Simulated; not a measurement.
A series of calculations on C2H3NS

## 1. Relaxation

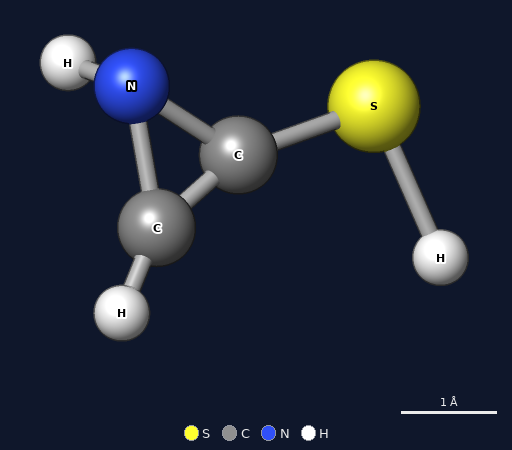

This is the input geometry for a constrained relaxation of C₂H₃NS. Style: ball-and-stick. Shown at a tilt.

The calculation used RKS PBE0-D4/def2-TZVP.

The input:
```yaml
crystal:
  periodic: [false, false, false]
  atoms:
    - {symbol: S, position_ang: [-0.784692, 1.789502, -0.181588]}
    - {symbol: C, position_ang: [-0.047936, 0.265111, -0.048341]}
    - {symbol: C, position_ang: [0.151395, -0.989787, -0.177324]}
    - {symbol: N, position_ang: [1.302674, -0.175403, 0.376827]}
    - {symbol: H, position_ang: [-2.233912, 1.224017, -0.978766]}
    - {symbol: H, position_ang: [-0.009675, -1.973549, -0.571872]}
    - {symbol: H, position_ang: [1.287863, -0.270331, 1.397179]}
basis:
  gaussian: {orbitals: def2-TZVP}
hamiltonian: {xc: pbe0, dispersion: d4}
relax: {f_tol: 0.005, max_steps: 200, constraints: [{distance: [0, 4]}]}
```

**Predict the outcome.**

The atom that moves furthest after the best rigid fit is H5 (0.042 Å). Largest moves by element: H 0.042 Å, C 0.032 Å, S 0.029 Å, N 0.014 Å. Near-neighbour distances that change, for instance: C2–N4 1.483 → 1.495 Å, S1–C2 1.698 → 1.687 Å, C3–N4 1.515 → 1.510 Å. Among the angles between lasting bonds that change: S1–C2–C3 160.3° → 162.4°. Over 6 accepted moves (8 points after the start) the energy falls by 0.38 kJ/mol. The largest force component goes from 0.29 to 0.002 eV/Å. The line search rejected the trial steps at points 3, 5 of the run, counted from 0. The run took about 40 core-seconds on a shared host.

Step by step:

```tsv
step	E − E(0), kJ/mol	largest force component, eV/Å	note
0	0.00	0.2907	
1	-0.13	0.2098	
2	-0.29	0.1018	
3	0.43	0.7183	rejected
4	-0.36	0.0309	
5	-0.36	0.0861	rejected
6	-0.38	0.0052	
7	-0.38	0.0072	
8	-0.38	0.0020
```

The structure at the end:

```xyz
7

S    -0.7902    1.7740   -0.1578
C    -0.0747    0.2507   -0.0388
C     0.1510   -1.0012   -0.1582
N     1.3009   -0.1738    0.3633
H    -2.2284    1.2562   -1.0056
H     0.0039   -1.9801   -0.5713
H     1.3032   -0.2563    1.3846
```

## 2. Relaxation

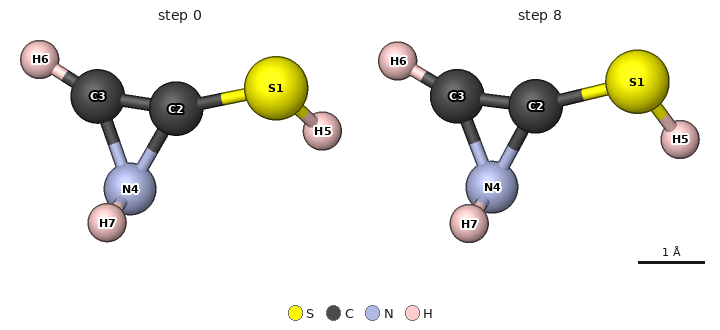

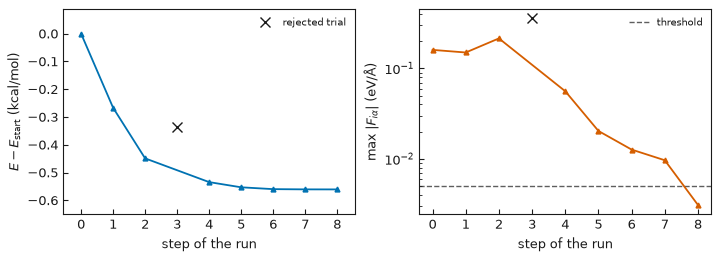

First and last geometry of a constrained relaxation of C2H3NS, with the history of the run. The picture is a ball-and-stick view, seen at a tilt.

Computed with RKS PBE0-D4/def2-TZVP.

Input
```yaml
crystal:
  periodic: [false, false, false]
  atoms:
    - {symbol: S, position_ang: [-0.784692, 1.789502, -0.181588]}
    - {symbol: C, position_ang: [-0.047936, 0.265111, -0.048341]}
    - {symbol: C, position_ang: [0.592647, -0.721832, 0.448386]}
    - {symbol: N, position_ang: [0.219428, -0.865320, -0.997522]}
    - {symbol: H, position_ang: [-1.899620, 1.354458, -0.794880]}
    - {symbol: H, position_ang: [1.096962, -1.279980, 1.213136]}
    - {symbol: H, position_ang: [1.040560, -0.613329, -1.561577]}
basis:
  gaussian: {orbitals: def2-TZVP}
hamiltonian: {xc: pbe0, dispersion: d4}
relax: {f_tol: 0.005, max_steps: 200, constraints: [{sites: [4, 0, 1, 2]}]}
```

**What do the curves and the structures tell?**

It converged. Over 7 accepted moves (8 points after the start) the energy falls by 0.56 kcal/mol. Largest force component: 0.16 eV/Å at the start, 0.0031 eV/Å at the end. The line search rejected the trial step at point 3 of the run, counted from 0. The largest move after the best rigid fit is that of H5, 0.16 Å. By element the largest moves are H 0.16 Å, S 0.13 Å, N 0.05 Å, C 0.04 Å. Among the contacts that change: C2–N4 1.500 → 1.508 Å, C3–N4 1.500 → 1.493 Å.

| step | E − E(0), kcal/mol | largest force component, eV/Å | note |
| --- | --- | --- | --- |
| 0 | 0.00 | 0.1605 |  |
| 1 | -0.27 | 0.1502 |  |
| 2 | -0.45 | 0.2150 |  |
| 3 | -0.34 | 0.3604 | rejected |
| 4 | -0.53 | 0.0560 |  |
| 5 | -0.55 | 0.0204 |  |
| 6 | -0.56 | 0.0127 |  |
| 7 | -0.56 | 0.0097 |  |
| 8 | -0.56 | 0.0031 |  |

## 3. Scan

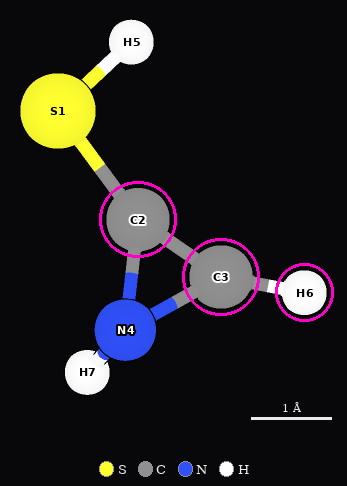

Energy scan for C$_{2}$H$_{3}$NS, in which the H6–C3–C2 angle is varied, with the rest of the molecule carried along rigidly. The picture shows the minimum geometry. The ringed atoms are those of the scanned coordinate. A ball-and-stick model, seen onto the plane of the angle.

Computed with an electronic-structure code: PBE-D4, wB97M-V, CCSD(T), B3LYP-D4, PBE0-D4, r2SCAN-D4, basis def2-TZVPP, on geometries moved rigidly from the minimum at PBE0-D4/def2-TZVP. Coupled cluster with a frozen core. Energies are counted from the PBE0-D4/def2-TZVP minimum geometry at the same level.

The input:
```yaml
crystal:
  periodic: [false, false, false]
  atoms:
    - {symbol: S, position_ang: [-0.784692, 1.789502, -0.181588]}
    - {symbol: C, position_ang: [-0.047936, 0.265111, -0.048341]}
    - {symbol: C, position_ang: [0.151395, -0.989787, -0.177324]}
    - {symbol: N, position_ang: [1.302674, -0.175403, 0.376827]}
    - {symbol: H, position_ang: [-1.899620, 1.354458, -0.794880]}
    - {symbol: H, position_ang: [-0.009675, -1.973549, -0.571872]}
    - {symbol: H, position_ang: [1.287863, -0.270331, 1.397179]}
basis:
  gaussian: {orbitals: def2-TZVPP}
hamiltonian: {xc: pbe, dispersion: d4}
```

### Predict the energy profile (the angle: 126.3, 132.8, 139.4, 146.0, 152.6, 156.3, 159.2, 165.8, 172.4, 179.0°).

Energies in eV.

| angle (°) | PBE-D4 | wB97M-V | CCSD(T) | B3LYP-D4 | PBE0-D4 | r2SCAN-D4 |
| --- | --- | --- | --- | --- | --- | --- |
| 126.3 | 0.409 | 0.435 | 0.445 | 0.434 | 0.438 | 0.433 |
| 132.8 | 0.249 | 0.266 | 0.271 | 0.264 | 0.268 | 0.265 |
| 139.4 | 0.127 | 0.136 | 0.139 | 0.135 | 0.138 | 0.137 |
| 146.0 | 0.046 | 0.050 | 0.051 | 0.049 | 0.051 | 0.051 |
| 152.6 | 0.005 | 0.006 | 0.006 | 0.006 | 0.006 | 0.007 |
| 156.3 | 0.000 | 0.000 | 0.000 | 0.000 | 0.000 | 0.000 |
| 159.2 | 0.004 | 0.004 | 0.004 | 0.005 | 0.004 | 0.004 |
| 165.8 | 0.043 | 0.044 | 0.044 | 0.045 | 0.044 | 0.042 |
| 172.4 | 0.119 | 0.126 | 0.126 | 0.126 | 0.124 | 0.120 |
| 179.0 | 0.234 | 0.247 | 0.247 | 0.248 | 0.245 | 0.237 |

With PBE-D4: the lowest computed point lies at the angle 156.3° (0.000 eV). The end points stand at 0.409 eV (126.3°) and 0.234 eV (179.0°). The curvature at the lowest point is about 3 eV/rad². At 126.3° the levels give PBE-D4 0.409 eV, r2SCAN-D4 0.433 eV, B3LYP-D4 0.434 eV, wB97M-V 0.435 eV, PBE0-D4 0.438 eV, CCSD(T) 0.445 eV. Closest to CCSD(T) there is PBE0-D4. At 126.3° to 179.0° the mean-field solution behind CCSD(T) isn't stable (a lower one of broken symmetry exists), so those energies are less reliable.

## 4. Scan

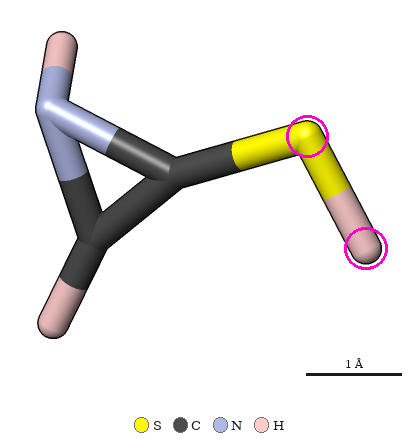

A scan of C₂H₃NS: the S1–H5 distance is varied, with all other coordinates relaxed. The picture shows the minimum geometry. The ringed atoms are those of the scanned coordinate. Style: stick. Shown at a tilt.

Single-point energies from the program with wB97M-V in the def2-TZVPP basis, on geometries relaxed under the constraint at PBE0-D4/def2-TZVP. Energies are counted from the PBE0-D4/def2-TZVP minimum geometry at the same level.

```xyz
7

S    -0.7847    1.7895   -0.1816
C    -0.0479    0.2651   -0.0483
C     0.1514   -0.9898   -0.1773
N     1.3027   -0.1754    0.3768
H    -1.8996    1.3545   -0.7949
H    -0.0097   -1.9735   -0.5719
H     1.2879   -0.2703    1.3972
```

Give the energy at each point (the distance: 1.157, 1.196, 1.254, 1.322, 1.345, 1.397, 1.478, 1.564, 1.654, 1.748 Å).

Answer.
```csv
distance (Å),ΔE (kcal/mol)
1.157,14.3
1.196,8.2
1.254,2.6
1.322,0.1
1.345,0.0
1.397,0.9
1.478,4.6
1.564,10.6
1.654,18.3
1.748,27.1
```

The lowest computed point lies at the distance 1.345 Å (0.0 kcal/mol). The end points stand at 14.3 kcal/mol (1.157 Å) and 27.1 kcal/mol (1.748 Å). The curvature at the lowest point is about 26 eV/Å² (4.2 mdyn/Å). The well is steeper on the short side, as for any bond.
